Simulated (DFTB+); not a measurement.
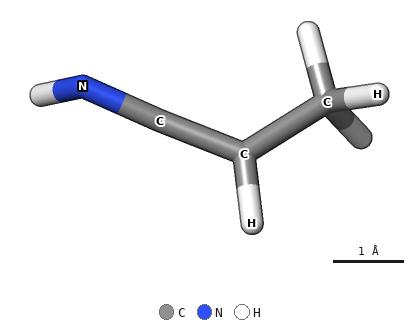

**Figure 1.** The input geometry (stick view, seen at a tilt).

**Energy and gradient calculation, with input and output: C3H5N**

C3H5N, SMILES CC=C=N, computed with DFTB3, U-SCC, dispersion D3(BJ) (DFTB+ 25.1).

The geometry comes from this level: PBE0-D4/def2-TZVP.

## Input file (dftb_in.hsd)
```
Geometry = xyzFormat {
  <<< "mol.xyz"
}

Hamiltonian = DFTB {
  SCC = Yes
  SlaterKosterFiles = Type2FileNames {
    Prefix = "slakos/"
    Separator = ""
    Suffix = ".spl"
    LowerCaseTypeName = Yes
  }
  MaxAngularMomentum = {
    C = "p"
    N = "p"
    H = "s"
  }
  ThirdOrderFull = Yes
  HubbardDerivs = {
    C = -0.1492
    N = -0.1535
    H = -0.1857
  }
  HCorrection = Damping {
    Exponent = 4.0
  }
  SCCTolerance = 1e-08
  MaxSCCIterations = 300
  Filling = Fermi {
    Temperature [K] = 300
  }
  SpinPolarisation = Colinear {
    UnpairedElectrons = 0
  }
  SpinConstants = {
    ShellResolvedSpin = No
    C = -0.023
    N = -0.026
    H = -0.072
  }
  Dispersion = DftD3 {
    Damping = BeckeJohnson {
      a1 = 0.5719
      a2 = 3.6017
    }
    s6 = 1.0
    s8 = 0.5883
  }
}

Analysis = {
  PrintForces = Yes
}

Options = {
  WriteResultsTag = Yes
}

ParserOptions = {
  ParserVersion = 14
}
```

## File mol.xyz
```
9

C     -0.018800     0.625600    -1.138400
C      0.286800    -0.515100    -0.215100
C      0.132500    -0.465400     1.080800
N      0.103300    -0.373600     2.298700
H     -0.795200     0.355000    -1.859700
H     -0.362900     1.500100    -0.585400
H      0.869700     0.915800    -1.706400
H      0.651300    -1.450400    -0.627500
H     -0.778200    -0.638300     2.735900
```

Run on 1 thread of Intel Xeon @ 2.50GHz (Skylake/Cascade Lake), 12 GiB of memory available, shared host.

Launch command:
```bash
dftb+ > run.log
```

## The program's output
```
|  DFTB+ development version (commit: a23bfb2)

Reading input file 'dftb_in.hsd'
Parser version: 14

--------------------------------------------------------------------------------
Reading SK-files:
./slakos/cc.spl
./slakos/cn.spl
./slakos/ch.spl
./slakos/nn.spl
./slakos/nh.spl
./slakos/hh.spl
Done.

Processed input in HSD format written to 'dftb_pin.hsd'

Starting initialization...
--------------------------------------------------------------------------------
OpenMP threads:              1
Chosen random seed:          246452373
Current stacksize:           unlimited
Mode:                        Static calculation
Self consistent charges:     Yes
SCC-tolerance:                 0.100000E-07
Max. scc iterations:                    300
Shell resolved Hubbard:      No
Spin polarisation:           Yes
Nr. of up electrons:            11.000000
Nr. of down electrons:          11.000000
Periodic boundaries:         No
Electronic solver:           Relatively robust
Mixer:                       Broyden mixer
Mixing parameter:                  0.200000
Nr. of chrg. vec. in memory:            300
Max. SCC-cycles:                        300
Electronic temperature:              0.950045E-03 H      0.258520E-01 eV
Initial charges:             Set automatically (system chrg:   0.000E+00)
Included shells:             C:  s, p
                             N:  s, p
                             H:  s
s-dftd3 library version:     1.0.0
-> damping function:         rational damping
Spin coupling constants:     C   1(s)-1(s):  -0.230000E-01
                             C   1(s)-2(p):  -0.230000E-01
                             C   2(p)-1(s):  -0.230000E-01
                             C   2(p)-2(p):  -0.230000E-01
                             N   1(s)-1(s):  -0.260000E-01
                             N   1(s)-2(p):  -0.260000E-01
                             N   2(p)-1(s):  -0.260000E-01
                             N   2(p)-2(p):  -0.260000E-01
                             H   1(s)-1(s):  -0.720000E-01
Full 3rd order correction    Yes
Damped SCC                   Yes
Damped species(s):           H
Extra options:
                             Mulliken analysis
                             Force calculation
Force type                   original

--------------------------------------------------------------------------------

***  Geometry step: 0

 iSCC Total electronic   Diff electronic      SCC error
    1   -0.97613139E+01    0.00000000E+00    0.57515513E+00
    2   -0.97631885E+01   -0.97613139E+01    0.65029031E-01
    3   -0.97633678E+01   -0.18746025E-02    0.43897013E-01
    4   -0.97634979E+01   -0.17935383E-03    0.49024569E-02
    5   -0.97635068E+01   -0.13006211E-03    0.80864070E-03
    6   -0.97635069E+01   -0.88857285E-05    0.50823581E-03
    7   -0.97635069E+01   -0.76416612E-07    0.84534146E-04
    8   -0.97635069E+01   -0.16875818E-07    0.18855076E-04
    9   -0.97635069E+01   -0.39577372E-08    0.10313192E-04
   10   -0.97635069E+01   -0.11323742E-09    0.85350546E-06
   11   -0.97635069E+01   -0.27601033E-10    0.21687458E-06
   12   -0.97635069E+01   -0.19184654E-12    0.22609252E-07
   13   -0.97635069E+01   -0.10658141E-13    0.14746404E-08

Total Energy:                       -9.3607036061 H         -254.7177 eV
Extrapolated to 0K:                 -9.3607036061 H         -254.7177 eV
Total Mermin free energy:           -9.3607036061 H         -254.7177 eV
Force related energy:               -9.3607036061 H         -254.7177 eV

--------------------------------------------------------------------------------
--------------------------------------------------------------------------------
SCC                                    +       0.02 ( 83.4%)       0.07 ( 91.9%)
--------------------------------------------------------------------------------
Missing                                +       0.00 ( 16.6%)       0.01 (  8.1%)
Total                                  =       0.03 (100.0%)       0.07 (100.0%)
--------------------------------------------------------------------------------
```

## Summary

| quantity | value |
| --- | --- |
| outcome | converged |
| total energy | −9.360704 hartree |
| dispersion energy | −0.005828 hartree |
| basis functions | 21 |
| largest force | 1.264 eV/Å |
| HOMO | −5.57 eV |
| LUMO | −0.74 eV |
| dipole moment | 0.98 D |
| peak memory | 0.069 GiB |

Further notes kept with the run: third-order terms on a second-order parameter set.

Run time: the DFTB+ run behind this (9 atoms in its input) took 0.25 s of wall time on one thread of Intel Xeon Platinum 8259CL (Skylake/Cascade Lake). The machine was shared with other jobs.
